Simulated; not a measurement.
```yaml
atoms:
  - { symbol: Si, position_ang: [-1.6002, 0.3668, 0.4318] }
  - { symbol: H, position_ang: [3.1179, 0.3962, 0.7306] }
  - { symbol: O, position_ang: [-1.0979, 0.9921, -1.0018] }
  - { symbol: Si, position_ang: [0.1852, 1.3682, -1.9343] }
  - { symbol: H, position_ang: [-1.0087, 1.2073, 1.5043] }
  - { symbol: H, position_ang: [-3.0796, 0.4092, 0.3982] }
  - { symbol: H, position_ang: [2.7824, 0.9764, 0.4018] }
  - { symbol: N, position_ang: [-1.1406, -1.2406, 0.7450] }
  - { symbol: C, position_ang: [0.1801, -1.6608, 1.1615] }
  - { symbol: H, position_ang: [0.9620, 0.1449, -2.2712] }
  - { symbol: H, position_ang: [1.0855, 2.3183, -1.2260] }
  - { symbol: H, position_ang: [-0.3041, 1.9988, -3.1847] }
  - { symbol: H, position_ang: [-1.7095, -1.9864, 0.3775] }
  - { symbol: H, position_ang: [0.6897, -0.8255, 1.6481] }
  - { symbol: H, position_ang: [0.8124, -1.9907, 0.3283] }
  - { symbol: H, position_ang: [0.1255, -2.4744, 1.8909] }
```

The product side of a reaction path; geometry: PBE0-D4/def2-TZVP.

Theory: RKS PBE0-D4/def2-TZVPP.

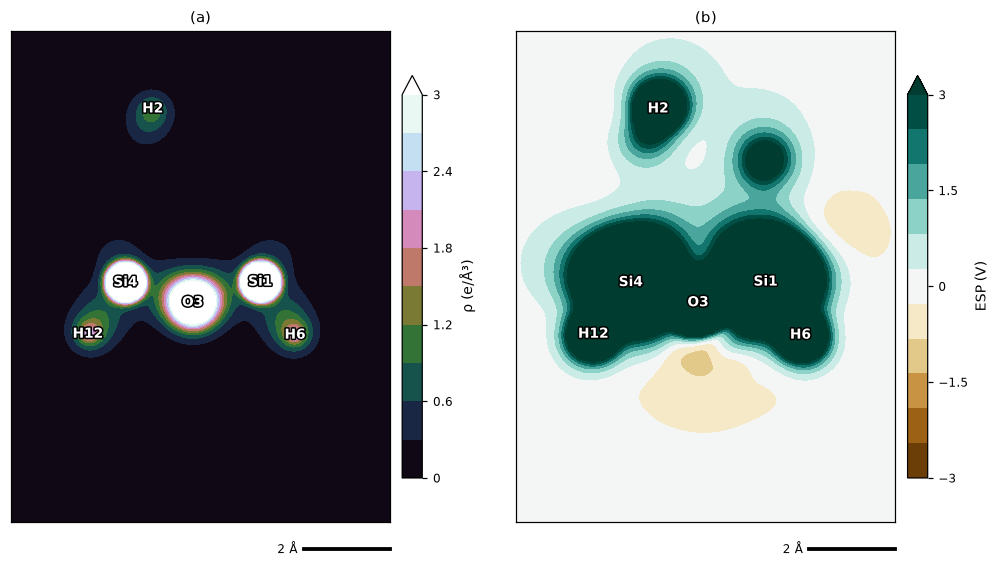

CH9NOSi2···H2. (a) electron density; (b) molecular electrostatic potential on the plane of atoms O3, Si1 and H6.

Q: What does the map show?

A: Atoms in the plane: Si, H and O. Si–O (1.63 Å): ρ is about 1.2 e/Å³ halfway. Outside the dense part of the complex the potential is most negative (−1.0 V) near O3.

Run time: the PBE0-D4/def2-TZVPP run behind this (16 atoms in its input) took 7 s of wall time on 8 threads of Intel Xeon at 2.5 GHz. The command was `dft run in.yaml --threads 8 --pin off --events-out ev --progress --plain --max-ram 19148MiB`. The host was shared, and the program was a development build.
